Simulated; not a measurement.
**HfNH$_{3}$Cl$_{3}$F: molecular dynamics (part 1 of 3)**

- system: HfNH$_{3}$Cl$_{3}$F
- method: RKS PBE-D4/def2-SVP

It belongs to a series of runs on one base structure; here: dynamics from the highest image of the converged band.

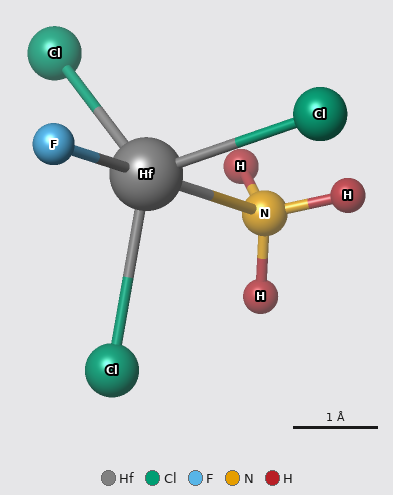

Figure 1. The structure as given in the input (ball-and-stick view, seen at a tilt). Sticks mark near contacts. Bond lengths as drawn: Cl–Hf 2.38 Å, F–Hf 1.91 Å, Hf–N 2.46 Å and H–N 1.03 Å.

## Input file
```yaml
crystal:
  periodic: [false, false, false]
  atoms:
    - { symbol: Hf, position_ang: [0.08309, -0.083134, 0.147518] }
    - { symbol: Cl, position_ang: [-0.261892, 0.443213, 2.440324] }
    - { symbol: Cl, position_ang: [2.226346, 0.35409, -0.786653] }
    - { symbol: F, position_ang: [-0.846643, 1.406122, -0.612703] }
    - { symbol: Cl, position_ang: [-1.232274, -1.816167, -0.815274] }
    - { symbol: "N", position_ang: [1.276365, -2.00273, 1.116358] }
    - { symbol: H, position_ang: [0.881017, -2.898986, 0.797856] }
    - { symbol: H, position_ang: [2.273992, -2.00304, 0.859387] }
    - { symbol: H, position_ang: [1.2323, -2.002866, 2.145284] }
basis:
  gaussian: { orbitals: def2-SVP }
hamiltonian:
  xc: pbe
  dispersion: d4
md:
  timestep: 0.5
  n_steps: 200
  ensemble: nve
  temperature: 300.0
  initial_velocities: maxwell_boltzmann
  seed: 5178
```

Hardware: 4 threads of Arm Neoverse V1, 24 GiB of memory available, shared host.

Launched with:
```bash
dft run input.yaml --threads 4 --pin off --max-ram 5120MiB --backend cpu --events-out ev --progress --plain --runs-dir out
```

## What the program printed
```
Engine: dft, aarch64-unknown-linux-gnu
Functional definition: PBE
  parameter kappa = 0.804
  parameter beta = 0.06672455060314922
  exchange = pbe_x(kappa = kappa, mu = beta*pi^2/3)
  correlation = pbe_c(beta = beta)
1393 factors; their error is unknown
mean field evaluation 1: about -43098.5897 eV, gradient 6.4e1 eV
mean field evaluation 2: about -43053.7689 eV, gradient 1.7e2 eV
mean field evaluation 4: about -43106.1142 eV, gradient 1.2e1 eV
mean field evaluation 8: about -43106.3476 eV, gradient 6.8e-2 eV
mean field evaluation 16: about -43106.2348 eV, gradient 9.7e-5 eV
mean field -43106.23475631 eV, -1584.1249088389 hartree, gradient 1.3e-5 eV, S^2 0.000000; 0 other end points of the search recorded, 0 dependent functions left out
the calculation of the forces begins
reference -43106.23483500 eV, -1584.1249117307 hartree; 41, 41 occupied and 88, 88 virtual orbitals, 1393 factors
md step     0: t =     0.00 fs  T =   300.0 K  F+E_penalty+E_count = -43106.50633420 eV  E_kin = 0.271446 eV  conserved = -43106.23488821 eV  (28 SCF iters)
these checks for a lower state are left out or cut short: starts, cluster_reference, orbital_swaps, neighbouring_geometries, increment
1393 factors; their error is unknown
mean field -43106.23279820 eV, -1584.1248368797 hartree, gradient 1.4e-5 eV, S^2 0.000000; 0 other end points of the search recorded, 0 dependent functions left out
the calculation of the forces begins
reference -43106.23287688 eV, -1584.1248397715 hartree; 41, 41 occupied and 88, 88 virtual orbitals, 1393 factors
md step     1: t =     0.50 fs  T =   298.0 K  F+E_penalty+E_count = -43106.50454875 eV  E_kin = 0.269676 eV  conserved = -43106.23487267 eV  (30 SCF iters, 3 dispersion substeps)
[... from here on the SCF iterations and repeated set-up lines of each step are left out, up to the last step ...]
md step     2: t =     1.00 fs  T =   293.1 K  F+E_penalty+E_count = -43106.50006095 eV  E_kin = 0.265228 eV  conserved = -43106.23483287 eV  (30 SCF iters, 3 dispersion substeps)
md step     3: t =     1.50 fs  T =   285.9 K  F+E_penalty+E_count = -43106.49349480 eV  E_kin = 0.258714 eV  conserved = -43106.23478046 eV  (31 SCF iters, 3 dispersion substeps)
md step     4: t =     2.00 fs  T =   277.3 K  F+E_penalty+E_count = -43106.48567662 eV  E_kin = 0.250948 eV  conserved = -43106.23472867 eV  (31 SCF iters, 3 dispersion substeps)
md step     5: t =     2.50 fs  T =   268.3 K  F+E_penalty+E_count = -43106.47742591 eV  E_kin = 0.242738 eV  conserved = -43106.23468792 eV  (31 SCF iters, 3 dispersion substeps)
md step     6: t =     3.00 fs  T =   259.4 K  F+E_penalty+E_count = -43106.46938606 eV  E_kin = 0.234722 eV  conserved = -43106.23466448 eV  (31 SCF iters, 3 dispersion substeps)
md step     7: t =     3.50 fs  T =   251.2 K  F+E_penalty+E_count = -43106.46193404 eV  E_kin = 0.227277 eV  conserved = -43106.23465689 eV  (31 SCF iters, 3 dispersion substeps)
md step     8: t =     4.00 fs  T =   243.7 K  F+E_penalty+E_count = -43106.45519383 eV  E_kin = 0.220534 eV  conserved = -43106.23465935 eV  (31 SCF iters, 3 dispersion substeps)
md step     9: t =     4.50 fs  T =   237.0 K  F+E_penalty+E_count = -43106.44913118 eV  E_kin = 0.214469 eV  conserved = -43106.23466267 eV  (31 SCF iters, 3 dispersion substeps)
md step    10: t =     5.00 fs  T =   231.0 K  F+E_penalty+E_count = -43106.44369739 eV  E_kin = 0.209039 eV  conserved = -43106.23465831 eV  (32 SCF iters, 3 dispersion substeps)
md step    11: t =     5.50 fs  T =   225.8 K  F+E_penalty+E_count = -43106.43896248 eV  E_kin = 0.204320 eV  conserved = -43106.23464220 eV  (31 SCF iters, 3 dispersion substeps)
md step    12: t =     6.00 fs  T =   221.7 K  F+E_penalty+E_count = -43106.43517709 eV  E_kin = 0.200560 eV  conserved = -43106.23461755 eV  (31 SCF iters, 3 dispersion substeps)
md step    13: t =     6.50 fs  T =   219.0 K  F+E_penalty+E_count = -43106.43272139 eV  E_kin = 0.198127 eV  conserved = -43106.23459447 eV  (31 SCF iters, 3 dispersion substeps)
md step    14: t =     7.00 fs  T =   218.1 K  F+E_penalty+E_count = -43106.43194740 eV  E_kin = 0.197361 eV  conserved = -43106.23458621 eV  (32 SCF iters, 3 dispersion substeps)
md step    15: t =     7.50 fs  T =   219.2 K  F+E_penalty+E_count = -43106.43297839 eV  E_kin = 0.198377 eV  conserved = -43106.23460137 eV  (31 SCF iters, 3 dispersion substeps)
md step    16: t =     8.00 fs  T =   222.1 K  F+E_penalty+E_count = -43106.43557076 eV  E_kin = 0.200931 eV  conserved = -43106.23464021 eV  (31 SCF iters, 3 dispersion substeps)
md step    17: t =     8.50 fs  T =   225.9 K  F+E_penalty+E_count = -43106.43911496 eV  E_kin = 0.204422 eV  conserved = -43106.23469268 eV  (31 SCF iters, 3 dispersion substeps)
md step    18: t =     9.00 fs  T =   229.9 K  F+E_penalty+E_count = -43106.44278957 eV  E_kin = 0.208046 eV  conserved = -43106.23474335 eV  (49 SCF iters, 3 dispersion substeps)
md step    19: t =     9.50 fs  T =   233.2 K  F+E_penalty+E_count = -43106.44579757 eV  E_kin = 0.211019 eV  conserved = -43106.23477893 eV  (31 SCF iters, 3 dispersion substeps)
md step    20: t =    10.00 fs  T =   235.2 K  F+E_penalty+E_count = -43106.44757621 eV  E_kin = 0.212783 eV  conserved = -43106.23479289 eV  (31 SCF iters, 3 dispersion substeps)
md step    21: t =    10.50 fs  T =   235.5 K  F+E_penalty+E_count = -43106.44790043 eV  E_kin = 0.213113 eV  conserved = -43106.23478717 eV  (31 SCF iters, 3 dispersion substeps)
md step    22: t =    11.00 fs  T =   234.4 K  F+E_penalty+E_count = -43106.44685722 eV  E_kin = 0.212088 eV  conserved = -43106.23476945 eV  (30 SCF iters, 3 dispersion substeps)
md step    23: t =    11.50 fs  T =   232.1 K  F+E_penalty+E_count = -43106.44472780 eV  E_kin = 0.209979 eV  conserved = -43106.23474915 eV  (30 SCF iters, 3 dispersion substeps)
md step    24: t =    12.00 fs  T =   228.9 K  F+E_penalty+E_count = -43106.44184101 eV  E_kin = 0.207107 eV  conserved = -43106.23473359 eV  (30 SCF iters, 3 dispersion substeps)
md step    25: t =    12.50 fs  T =   225.2 K  F+E_penalty+E_count = -43106.43845673 eV  E_kin = 0.203731 eV  conserved = -43106.23472577 eV  (30 SCF iters, 3 dispersion substeps)
md step    26: t =    13.00 fs  T =   221.0 K  F+E_penalty+E_count = -43106.43471508 eV  E_kin = 0.199991 eV  conserved = -43106.23472435 eV  (30 SCF iters, 3 dispersion substeps)
md step    27: t =    13.50 fs  T =   216.5 K  F+E_penalty+E_count = -43106.43065790 eV  E_kin = 0.195934 eV  conserved = -43106.23472410 eV  (30 SCF iters, 3 dispersion substeps)
md step    28: t =    14.00 fs  T =   211.7 K  F+E_penalty+E_count = -43106.42630766 eV  E_kin = 0.191589 eV  conserved = -43106.23471857 eV  (30 SCF iters, 3 dispersion substeps)
md step    29: t =    14.50 fs  T =   206.7 K  F+E_penalty+E_count = -43106.42176747 eV  E_kin = 0.187065 eV  conserved = -43106.23470246 eV  (30 SCF iters, 3 dispersion substeps)
md step    30: t =    15.00 fs  T =   201.8 K  F+E_penalty+E_count = -43106.41729931 eV  E_kin = 0.182624 eV  conserved = -43106.23467550 eV  (30 SCF iters, 3 dispersion substeps)
md step    31: t =    15.50 fs  T =   197.5 K  F+E_penalty+E_count = -43106.41333234 eV  E_kin = 0.178690 eV  conserved = -43106.23464252 eV  (30 SCF iters, 3 dispersion substeps)
md step    32: t =    16.00 fs  T =   194.3 K  F+E_penalty+E_count = -43106.41038256 eV  E_kin = 0.175769 eV  conserved = -43106.23461366 eV  (30 SCF iters, 3 dispersion substeps)
md step    33: t =    16.50 fs  T =   192.6 K  F+E_penalty+E_count = -43106.40889547 eV  E_kin = 0.174295 eV  conserved = -43106.23460013 eV  (30 SCF iters, 3 dispersion substeps)
md step    34: t =    17.00 fs  T =   192.8 K  F+E_penalty+E_count = -43106.40907399 eV  E_kin = 0.174465 eV  conserved = -43106.23460889 eV  (30 SCF iters, 3 dispersion substeps)
md step    35: t =    17.50 fs  T =   194.7 K  F+E_penalty+E_count = -43106.41077347 eV  E_kin = 0.176135 eV  conserved = -43106.23463884 eV  (30 SCF iters, 3 dispersion substeps)
md step    36: t =    18.00 fs  T =   197.7 K  F+E_penalty+E_count = -43106.41352109 eV  E_kin = 0.178840 eV  conserved = -43106.23468079 eV  (30 SCF iters, 3 dispersion substeps)
md step    37: t =    18.50 fs  T =   201.1 K  F+E_penalty+E_count = -43106.41665671 eV  E_kin = 0.181935 eV  conserved = -43106.23472214 eV  (30 SCF iters, 3 dispersion substeps)
md step    38: t =    19.00 fs  T =   204.2 K  F+E_penalty+E_count = -43106.41952825 eV  E_kin = 0.184776 eV  conserved = -43106.23475236 eV  (30 SCF iters, 3 dispersion substeps)
md step    39: t =    19.50 fs  T =   206.5 K  F+E_penalty+E_count = -43106.42165537 eV  E_kin = 0.186888 eV  conserved = -43106.23476698 eV  (30 SCF iters, 3 dispersion substeps)
md step    40: t =    20.00 fs  T =   207.8 K  F+E_penalty+E_count = -43106.42280189 eV  E_kin = 0.188034 eV  conserved = -43106.23476785 eV  (31 SCF iters, 3 dispersion substeps)
md step    41: t =    20.50 fs  T =   208.0 K  F+E_penalty+E_count = -43106.42295012 eV  E_kin = 0.188189 eV  conserved = -43106.23476063 eV  (30 SCF iters, 3 dispersion substeps)
md step    42: t =    21.00 fs  T =   207.2 K  F+E_penalty+E_count = -43106.42221403 eV  E_kin = 0.187463 eV  conserved = -43106.23475149 eV  (30 SCF iters, 3 dispersion substeps)
md step    43: t =    21.50 fs  T =   205.6 K  F+E_penalty+E_count = -43106.42074145 eV  E_kin = 0.185997 eV  conserved = -43106.23474468 eV  (30 SCF iters, 3 dispersion substeps)
md step    44: t =    22.00 fs  T =   203.2 K  F+E_penalty+E_count = -43106.41864489 eV  E_kin = 0.183903 eV  conserved = -43106.23474151 eV  (30 SCF iters, 3 dispersion substeps)
md step    45: t =    22.50 fs  T =   200.3 K  F+E_penalty+E_count = -43106.41597912 eV  E_kin = 0.181239 eV  conserved = -43106.23474046 eV  (30 SCF iters, 3 dispersion substeps)
md step    46: t =    23.00 fs  T =   196.8 K  F+E_penalty+E_count = -43106.41276369 eV  E_kin = 0.178026 eV  conserved = -43106.23473812 eV  (30 SCF iters, 3 dispersion substeps)
md step    47: t =    23.50 fs  T =   192.6 K  F+E_penalty+E_count = -43106.40903659 eV  E_kin = 0.174306 eV  conserved = -43106.23473046 eV  (30 SCF iters, 3 dispersion substeps)
md step    48: t =    24.00 fs  T =   188.1 K  F+E_penalty+E_count = -43106.40491818 eV  E_kin = 0.170204 eV  conserved = -43106.23471432 eV  (30 SCF iters, 3 dispersion substeps)
md step    49: t =    24.50 fs  T =   183.4 K  F+E_penalty+E_count = -43106.40065972 eV  E_kin = 0.165970 eV  conserved = -43106.23468925 eV  (30 SCF iters, 3 dispersion substeps)
md step    50: t =    25.00 fs  T =   179.0 K  F+E_penalty+E_count = -43106.39664919 eV  E_kin = 0.161990 eV  conserved = -43106.23465881 eV  (30 SCF iters, 3 dispersion substeps)
md step    51: t =    25.50 fs  T =   175.4 K  F+E_penalty+E_count = -43106.39335515 eV  E_kin = 0.158725 eV  conserved = -43106.23463025 eV  (49 SCF iters, 3 dispersion substeps)
md step    52: t =    26.00 fs  T =   173.1 K  F+E_penalty+E_count = -43106.39121290 eV  E_kin = 0.156600 eV  conserved = -43106.23461256 eV  (30 SCF iters, 3 dispersion substeps)
md step    53: t =    26.50 fs  T =   172.3 K  F+E_penalty+E_count = -43106.39048725 eV  E_kin = 0.155875 eV  conserved = -43106.23461252 eV  (30 SCF iters, 3 dispersion substeps)
md step    54: t =    27.00 fs  T =   173.0 K  F+E_penalty+E_count = -43106.39117044 eV  E_kin = 0.156540 eV  conserved = -43106.23463088 eV  (30 SCF iters, 3 dispersion substeps)
md step    55: t =    27.50 fs  T =   175.0 K  F+E_penalty+E_count = -43106.39296909 eV  E_kin = 0.158307 eV  conserved = -43106.23466234 eV  (30 SCF iters, 3 dispersion substeps)
md step    56: t =    28.00 fs  T =   177.6 K  F+E_penalty+E_count = -43106.39538989 eV  E_kin = 0.160693 eV  conserved = -43106.23469706 eV  (30 SCF iters, 3 dispersion substeps)
md step    57: t =    28.50 fs  T =   180.3 K  F+E_penalty+E_count = -43106.39788905 eV  E_kin = 0.163163 eV  conserved = -43106.23472591 eV  (30 SCF iters, 3 dispersion substeps)
md step    58: t =    29.00 fs  T =   182.7 K  F+E_penalty+E_count = -43106.40001356 eV  E_kin = 0.165269 eV  conserved = -43106.23474421 eV  (31 SCF iters, 3 dispersion substeps)
md step    59: t =    29.50 fs  T =   184.3 K  F+E_penalty+E_count = -43106.40147574 eV  E_kin = 0.166723 eV  conserved = -43106.23475261 eV  (30 SCF iters, 3 dispersion substeps)
md step    60: t =    30.00 fs  T =   185.0 K  F+E_penalty+E_count = -43106.40214265 eV  E_kin = 0.167387 eV  conserved = -43106.23475572 eV  (30 SCF iters, 3 dispersion substeps)
md step    61: t =    30.50 fs  T =   184.8 K  F+E_penalty+E_count = -43106.40196513 eV  E_kin = 0.167206 eV  conserved = -43106.23475920 eV  (30 SCF iters, 3 dispersion substeps)
md step    62: t =    31.00 fs  T =   183.6 K  F+E_penalty+E_count = -43106.40089333 eV  E_kin = 0.166127 eV  conserved = -43106.23476624 eV  (30 SCF iters, 3 dispersion substeps)
md step    63: t =    31.50 fs  T =   181.3 K  F+E_penalty+E_count = -43106.39882525 eV  E_kin = 0.164049 eV  conserved = -43106.23477666 eV  (31 SCF iters, 3 dispersion substeps)
md step    64: t =    32.00 fs  T =   177.7 K  F+E_penalty+E_count = -43106.39560802 eV  E_kin = 0.160821 eV  conserved = -43106.23478699 eV  (30 SCF iters, 3 dispersion substeps)
md step    65: t =    32.50 fs  T =   172.7 K  F+E_penalty+E_count = -43106.39109044 eV  E_kin = 0.156298 eV  conserved = -43106.23479203 eV  (30 SCF iters, 3 dispersion substeps)
md step    66: t =    33.00 fs  T =   166.2 K  F+E_penalty+E_count = -43106.38520585 eV  E_kin = 0.150419 eV  conserved = -43106.23478646 eV  (30 SCF iters, 3 dispersion substeps)
md step    67: t =    33.50 fs  T =   158.4 K  F+E_penalty+E_count = -43106.37805669 eV  E_kin = 0.143290 eV  conserved = -43106.23476635 eV  (32 SCF iters, 3 dispersion substeps)
md step    68: t =    34.00 fs  T =   149.5 K  F+E_penalty+E_count = -43106.36997100 eV  E_kin = 0.135239 eV  conserved = -43106.23473181 eV  (32 SCF iters, 3 dispersion substeps)
md step    69: t =    34.50 fs  T =   140.2 K  F+E_penalty+E_count = -43106.36149979 eV  E_kin = 0.126812 eV  conserved = -43106.23468756 eV  (32 SCF iters, 3 dispersion substeps)
md step    70: t =    35.00 fs  T =   131.2 K  F+E_penalty+E_count = -43106.35334106 eV  E_kin = 0.118699 eV  conserved = -43106.23464250 eV  (31 SCF iters, 3 dispersion substeps)
md step    71: t =    35.50 fs  T =   123.3 K  F+E_penalty+E_count = -43106.34620020 eV  E_kin = 0.111593 eV  conserved = -43106.23460689 eV  (31 SCF iters, 3 dispersion substeps)
md step    72: t =    36.00 fs  T =   117.2 K  F+E_penalty+E_count = -43106.34063150 eV  E_kin = 0.106043 eV  conserved = -43106.23458804 eV  (31 SCF iters, 3 dispersion substeps)
md step    73: t =    36.50 fs  T =   113.1 K  F+E_penalty+E_count = -43106.33692722 eV  E_kin = 0.102341 eV  conserved = -43106.23458668 eV  (31 SCF iters, 3 dispersion substeps)
md step    74: t =    37.00 fs  T =   111.1 K  F+E_penalty+E_count = -43106.33510713 eV  E_kin = 0.100510 eV  conserved = -43106.23459666 eV  (31 SCF iters, 3 dispersion substeps)
md step    75: t =    37.50 fs  T =   111.0 K  F+E_penalty+E_count = -43106.33501178 eV  E_kin = 0.100403 eV  conserved = -43106.23460920 eV  (31 SCF iters, 3 dispersion substeps)
md step    76: t =    38.00 fs  T =   112.5 K  F+E_penalty+E_count = -43106.33644058 eV  E_kin = 0.101823 eV  conserved = -43106.23461764 eV  (31 SCF iters, 3 dispersion substeps)
md step    77: t =    38.50 fs  T =   115.6 K  F+E_penalty+E_count = -43106.33925337 eV  E_kin = 0.104632 eV  conserved = -43106.23462142 eV  (31 SCF iters, 3 dispersion substeps)
md step    78: t =    39.00 fs  T =   120.2 K  F+E_penalty+E_count = -43106.34337882 eV  E_kin = 0.108753 eV  conserved = -43106.23462629 eV  (31 SCF iters, 3 dispersion substeps)
md step    79: t =    39.50 fs  T =   126.1 K  F+E_penalty+E_count = -43106.34873246 eV  E_kin = 0.114093 eV  conserved = -43106.23463944 eV  (31 SCF iters, 3 dispersion substeps)
md step    80: t =    40.00 fs  T =   133.1 K  F+E_penalty+E_count = -43106.35510679 eV  E_kin = 0.120442 eV  conserved = -43106.23466524 eV  (30 SCF iters, 3 dispersion substeps)
md step    81: t =    40.50 fs  T =   140.8 K  F+E_penalty+E_count = -43106.36210323 eV  E_kin = 0.127401 eV  conserved = -43106.23470240 eV  (31 SCF iters, 3 dispersion substeps)
md step    82: t =    41.00 fs  T =   148.5 K  F+E_penalty+E_count = -43106.36914922 eV  E_kin = 0.134404 eV  conserved = -43106.23474500 eV  (31 SCF iters, 3 dispersion substeps)
md step    83: t =    41.50 fs  T =   155.6 K  F+E_penalty+E_count = -43106.37559136 eV  E_kin = 0.140807 eV  conserved = -43106.23478395 eV  (49 SCF iters, 3 dispersion substeps)
md step    84: t =    42.00 fs  T =   161.4 K  F+E_penalty+E_count = -43106.38082731 eV  E_kin = 0.146015 eV  conserved = -43106.23481205 eV  (31 SCF iters, 3 dispersion substeps)
md step    85: t =    42.50 fs  T =   165.3 K  F+E_penalty+E_count = -43106.38442030 eV  E_kin = 0.149595 eV  conserved = -43106.23482483 eV  (31 SCF iters, 3 dispersion substeps)
md step    86: t =    43.00 fs  T =   167.3 K  F+E_penalty+E_count = -43106.38616750 eV  E_kin = 0.151345 eV  conserved = -43106.23482222 eV  (30 SCF iters, 3 dispersion substeps)
md step    87: t =    43.50 fs  T =   167.2 K  F+E_penalty+E_count = -43106.38610636 eV  E_kin = 0.151299 eV  conserved = -43106.23480700 eV  (30 SCF iters, 3 dispersion substeps)
```

Run time: the PBE-D4/def2-SVP dynamics run behind this (9 atoms in its input) needed 7.1 min of wall time on 4 threads of Arm Neoverse V1. The machine was shared, and the program was a development build.
